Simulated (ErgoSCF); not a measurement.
**[BCl2]+ (SMILES Cl[B+]Cl): levels of theory compared**

Wanted: a comparison of 4 runs (HF/def2-SVP, HF/aug-cc-pVDZ, HF/pcseg-2, PBE0/def2-SVP) of [BCl2]+. 

The calculation is run with ErgoSCF 3.8.

1 further run of the same task is left out (set aside as unsound or not needed).

### Step 1. The molecule

The species is [BCl2]+ (3 atoms), meant as a singlet with charge +1. SMILES: `Cl[B+]Cl`. Geometry: relaxed at GFN2-xTB.

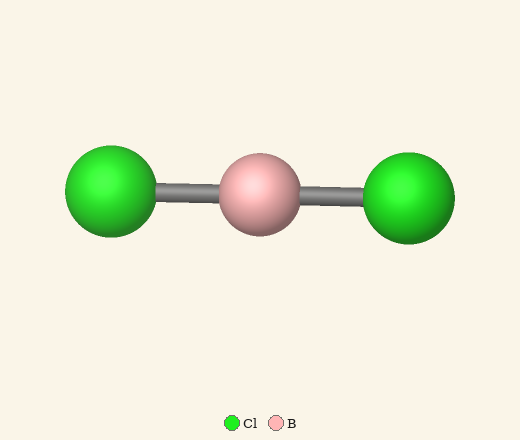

The structure, seen from a chosen angle (chlorine green, boron pink).

### Step 2. A single-point energy at HF/def2-SVP (run 1)

File molecule.xyz:

```xyz
3
BCl2
Cl    -1.238380     0.766480    -0.591300
B      0.000740     0.001360     0.000550
Cl     1.237640    -0.767840     0.590740
```

File run.inp:

```
# HF on BCl2
set_nthreads(1)
molecule "molecule.xyz"
basis = "def2-SVP"
tmpdir = "."
charge = 1
scf.use_diagonalization = 1
scf.output_mulliken_pop = 1
scf.max_number_of_iterations = 120
run "HF"
```

The basis set def2-SVP is read from a file made from the Basis Set Exchange's data (not shown).

Started as:

```console
ergo run.inp
```

Output:

```text
[...]
INSC SCF_general constructor, number of basis functions: 50
[...]
INSC Energy   1 =       -538.77584214301
[...]
INDE E_LUMO =         -0.14829450187
[...]
INSC Energy  12 =       -943.12503185720  ( diff     -0.000000000027285 )
[...]
RESC CONVERGED after  12 iterations.
RESC FINAL ENERGY:       -943.12503185720
[...]
INSC SCF: dipole_moment_x [atomic units] =       0.00138685
INSC SCF: dipole_moment_y [atomic units] =       0.00094650
INSC SCF: dipole_moment_z [atomic units] =       0.00085444
[...]
```

Run time: 3.9 s. Hardware: 1 thread of Intel Xeon 6975P-C (Granite Rapids), shared host; peak memory 0.26 GiB.

### Step 3. A single-point energy at HF/aug-cc-pVDZ (run 2)

File input.ego:

```
# BCl2, HF
set_nthreads("env")
molecule_inline
Cl  -2.34019904   1.44843728  -1.11739506
B    0.00139840   0.00257003   0.00103935
Cl   2.33880064  -1.45100731   1.11633681
EOF
spin_polarization = 0
scf.max_number_of_iterations = 120
scf.use_diagonalization = 1
basis = "aug-cc-pVDZ"
tmpdir = "."
charge = 1
scf.output_mulliken_pop = 1
run "HF"
```

The basis set aug-cc-pVDZ is read from a file made from the Basis Set Exchange's data (not shown).

Started as:

```console
ergo < input.ego
```

Output:

```text
[...]
INSC SCF_general constructor, number of basis functions: 77
[...]
INSC Energy   1 =       -383.98400116678
[...]
INDE E_LUMO =         -0.15261069721
[...]
INSC Energy  13 =       -943.44628837426  ( diff     -0.000000000003183 )
[...]
RESC CONVERGED after  13 iterations.
RESC FINAL ENERGY:       -943.44628837426
[...]
INSC SCF: dipole_moment_x [atomic units] =       0.00123891
INSC SCF: dipole_moment_y [atomic units] =       0.00073111
INSC SCF: dipole_moment_z [atomic units] =       0.00075004
[...]
```

Wall time 46 s (1 thread of Intel Xeon 6975P-C (Granite Rapids), shared host); peak memory 0.26 GiB.

### Step 4. The energy at HF/pcseg-2 (run 3)

File input.ego:

```
set_nthreads("env")
molecule_inline
Cl  -2.34019904   1.44843728  -1.11739506
B    0.00139840   0.00257003   0.00103935
Cl   2.33880064  -1.45100731   1.11633681
EOF
tmpdir = "."
scf.output_mulliken_pop = 1
scf.use_diagonalization = 1
basis = "pcseg-2"
charge = 1
scf.max_number_of_iterations = 120
run "HF"
```

The basis set pcseg-2 is read from a file made from the Basis Set Exchange's data (not shown).

Started as:

```console
ergo input.ego
```

Output:

```text
[...]
INSC SCF_general constructor, number of basis functions: 98
[...]
INSC Energy   1 =       -366.02245472192
[...]
INDE E_LUMO =         -0.15320920818
[...]
INSC Energy  14 =       -943.46987733926  ( diff     -0.000000000004093 )
[...]
RESC CONVERGED after  14 iterations.
RESC FINAL ENERGY:       -943.46987733926
[...]
INSC SCF: dipole_moment_x [atomic units] =       0.00128337
INSC SCF: dipole_moment_y [atomic units] =       0.00074457
INSC SCF: dipole_moment_z [atomic units] =       0.00077577
[...]
```

It took 65 s on 1 thread of Intel Xeon 6975P-C (Granite Rapids), shared host; peak memory 0.27 GiB.

### Step 5. The energy at PBE0/def2-SVP (run 4)

File input.ego:

```
set_nthreads("env")
scf.output_mulliken_pop = 1
XC.radint = 1e-11
scf.max_number_of_iterations = 120
charge = 1
XC.angint = 41
scf.use_diagonalization = 1
tmpdir = "."
XC.sparse_mode = 0
basis = "def2-SVP"
molecule_inline Angstrom
Cl -1.238380 0.766480 -0.591300
B  0.000740 0.001360 0.000550
Cl 1.237640 -0.767840 0.590740
EOF
run "PBE0"
```

The basis set def2-SVP is read from a file made from the Basis Set Exchange's data (not shown).

Started as:

```console
ergo < input.ego
```

Output:

```text
[...]
INDF Weighted mixed functional:
[...]
INSC Energy   1 =       -547.44758034144
[...]
INDE E_LUMO =         -0.29565019114
[...]
INSC Energy  15 =       -944.33159836288  ( diff      0.000000000000909 )
[...]
RESC CONVERGED after  15 iterations.
RESC FINAL ENERGY:       -944.33159836288
[...]
INSC SCF: dipole_moment_x [atomic units] =       0.00100375
INSC SCF: dipole_moment_y [atomic units] =       0.00041708
INSC SCF: dipole_moment_z [atomic units] =       0.00058718
[...]
```

Wall time 6.3 s (1 thread of Intel Xeon 6975P-C (Granite Rapids), shared host); peak memory 0.26 GiB.

### Step 6. The series

| run | level | integration grid | radint | energy (Eh) | wall time |
| --- | --- | --- | --- | --- | --- |
| 1 | HF/def2-SVP | – | – | -943.125032 | 3.9 s |
| 2 | HF/aug-cc-pVDZ | – | – | -943.446288 | 46 s |
| 3 | HF/pcseg-2 | – | – | -943.469877 | 65 s |
| 4 | PBE0/def2-SVP | Turbo | 1e-11 | -944.331598 | 6.3 s |

### Step 7. What came out

| quantity | value |
| --- | --- |
| run 4: total energy | -944.33160 Eh |

All runs together took 2 min, the longest 65 s.
